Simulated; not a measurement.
C6H12Cl4Si4

The calculation's input:

```
crystal:
  periodic: [false, false, false]
  atoms:
    - {symbol: C, position_ang: [-1.205200, 1.702413, -0.567485]}
    - {symbol: C, position_ang: [1.253111, 0.309079, -1.734056]}
    - {symbol: C, position_ang: [-1.284558, -1.295737, -1.159191]}
    - {symbol: C, position_ang: [1.205210, -1.702424, 0.567437]}
    - {symbol: C, position_ang: [-1.253055, -0.309111, 1.734084]}
    - {symbol: C, position_ang: [1.284499, 1.295786, 1.159212]}
    - {symbol: Cl, position_ang: [-3.976718, 0.103719, 0.007996]}
    - {symbol: Cl, position_ang: [1.415688, 3.513940, -1.213749]}
    - {symbol: Cl, position_ang: [1.246996, -2.857144, -2.471204]}
    - {symbol: Cl, position_ang: [1.314035, -0.760507, 3.676964]}
    - {symbol: Si, position_ang: [-1.890204, 0.049287, 0.003769]}
    - {symbol: Si, position_ang: [0.672902, 1.670240, -0.576910]}
    - {symbol: Si, position_ang: [0.592749, -1.358047, -1.174595]}
    - {symbol: Si, position_ang: [0.624564, -0.361476, 1.747734]}
    - {symbol: H, position_ang: [-1.581291, 1.934260, -1.580273]}
    - {symbol: H, position_ang: [-1.563044, 2.507260, 0.099676]}
    - {symbol: H, position_ang: [0.911885, 0.521275, -2.763362]}
    - {symbol: H, position_ang: [2.357489, 0.285106, -1.760697]}
    - {symbol: H, position_ang: [-1.661767, -1.106270, -2.180343]}
    - {symbol: H, position_ang: [-1.689568, -2.274277, -0.843978]}
    - {symbol: H, position_ang: [2.308908, -1.754860, 0.573304]}
    - {symbol: H, position_ang: [0.835442, -2.686703, 0.907145]}
    - {symbol: H, position_ang: [-1.611576, 0.467197, 2.433901]}
    - {symbol: H, position_ang: [-1.657630, -1.273685, 2.090248]}
    - {symbol: H, position_ang: [0.961822, 2.094815, 1.850854]}
    - {symbol: H, position_ang: [2.389321, 1.285885, 1.173528]}
basis:
  gaussian:
    orbitals: def2-SVP
hamiltonian:
  xc: {name: PBE0}
output: {forces: true, orbitals: {seedname: orbitals}}
```

Launched as:

```sh
dft run input.yaml --threads 8 --pin off --max-ram 13920MiB --events-out events.jsonl --progress --plain --runs-dir runs
```

Geometry: r2SCAN-D4/def2-SVP.

Method: isolated molecule in a Gaussian basis; Kohn-Sham density functional theory, functional PBE0.

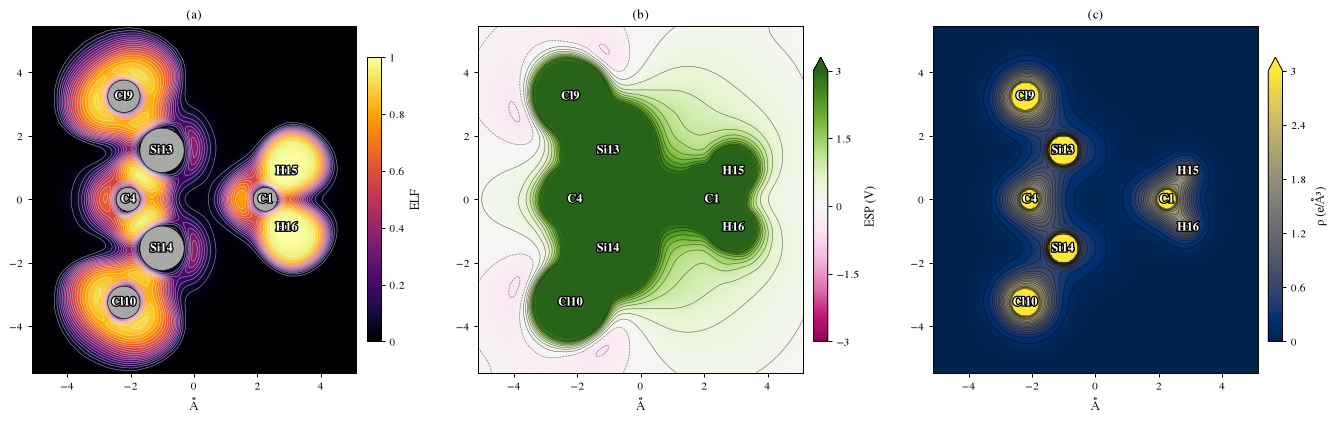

Figure 1. (a) ELF; (b) molecular electrostatic potential; (c) electron density on the plane of atoms C4, Si14 and Cl10. Grey discs cover the atomic cores in the ELF map.

**What does the map show?**

- Atoms in the plane: C, Cl, Si and H.
- C–Si (1.88 Å): ρ at the midpoint is about 0.94 e/Å³; the ELF peaks at about 0.95 between the atoms: localised, covalent bonding.
- Si–Cl (2.09 Å): the density is about 0.81 e/Å³ at the midpoint; the ELF peaks at about 0.90 between the atoms, as expected for a polar covalent bond.
- C–H (1.10 Å): ρ at the midpoint is about 1.8 e/Å³; the ELF climbs to about 1 towards the hydrogen, as it does in any bond to H: an ordinary covalent bond to hydrogen.
- The ELF also peaks beside Cl10 and Cl9, away from the bonds: lone-pair regions.
- In this plane, outside the dense part of the molecule, the potential is most negative (−0.5 V) near Cl9 and Cl10.

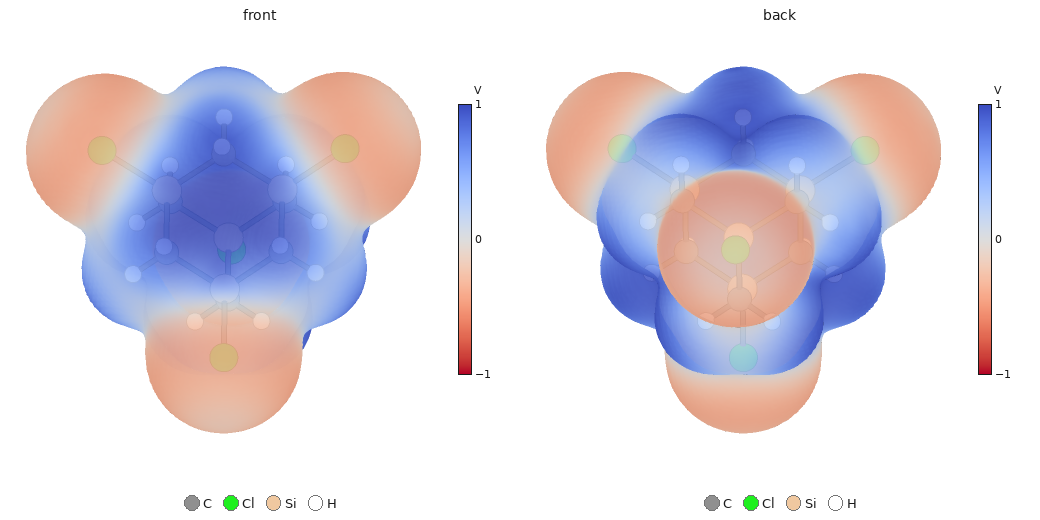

Figure 2. The electrostatic potential painted on the density surface at 0.001 e/bohr³, seen from the front and from behind; red is negative and blue positive.

**Where is the surface potential most negative and most positive?**

The most negative region (about −0.4 V) lies over Cl7, Cl8, Cl9 and Cl10, the most positive (about +1.0 V) over the C, H and Si atoms.

**What dipole moment does the calculation give?**

Its dipole moment is zero.

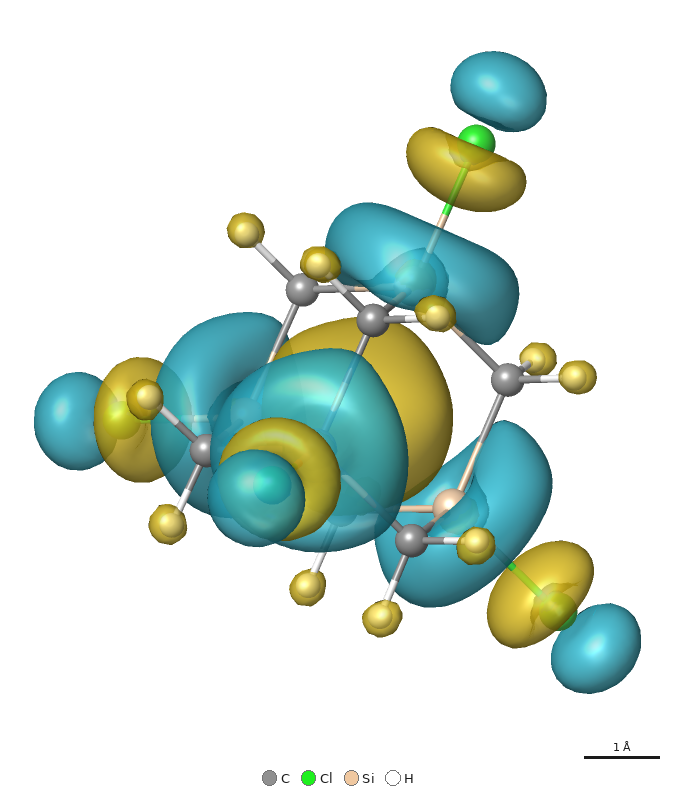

Figure 3. The LUMO at ±0.08 Å⁻³ᐟ² (yellow and cyan are the two phases), seen at an oblique angle.

**What is the character of this orbital?**

By Hirshfeld shares it lies mainly on Si13 (about 10 %), Si14 (about 10 %), Si11 (about 10 %), Si12 (about 10 %), Cl7 (about 5 %), Cl8 (about 5 %), Cl10 (about 5 %) and Cl9 (about 5 %). Its energy is −0.91 eV.

Timing: the run behind this (26 atoms in its input) took 5.4 s of wall time on 8 threads of Intel Xeon 6975P-C (Granite Rapids). The host was shared, so the time is rough. The program was a development build.
